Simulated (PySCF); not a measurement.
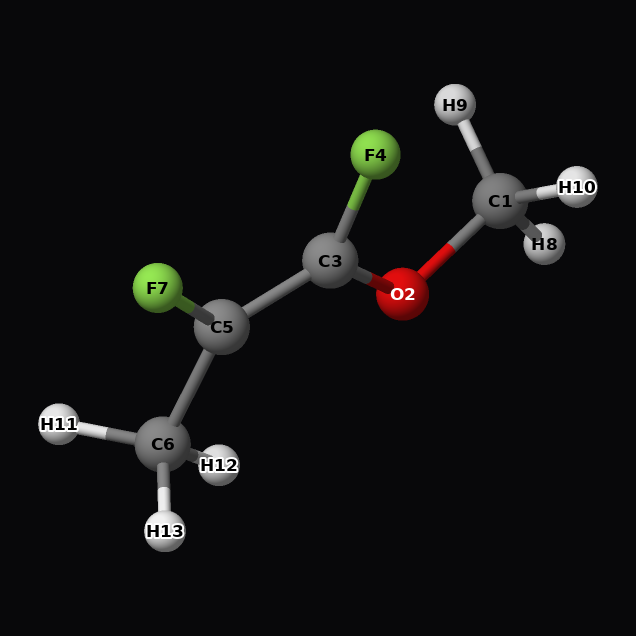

The computed structure is the end point of a GFN2-xTB optimisation. No frequency run is at hand to confirm it as a minimum. Electric field gradients from the ground-state density, PBE0/pcSseg-1 (PySCF 2.14.0), non-relativistic apart from any core potentials.

Give the largest field-gradient component, the quadrupole coupling constant and the asymmetry for 17O at O2 (Q = −25.6 mb), 2H at H8 (Q = 2.86 mb), 2H at H9 (Q = 2.86 mb), 2H at H10 (Q = 2.86 mb), 2H at H11 (Q = 2.86 mb).

```tsv
atom	V_zz (a.u.)	e²qQ/h (MHz)	η
O2	1.996	−12.00	0.82
H8	0.305	0.205	0.08
H9	0.293	0.197	0.10
H10	0.293	0.197	0.10
H11	0.310	0.208	0.03
```

Run time: a run of the PBE0/pcSseg-1 NMR shielding calculation behind this (13 atoms in its input) took 11 s of wall time on one thread of Arm Neoverse V2, with a peak memory of 0.7 GiB. The host was shared, so the time is rough.
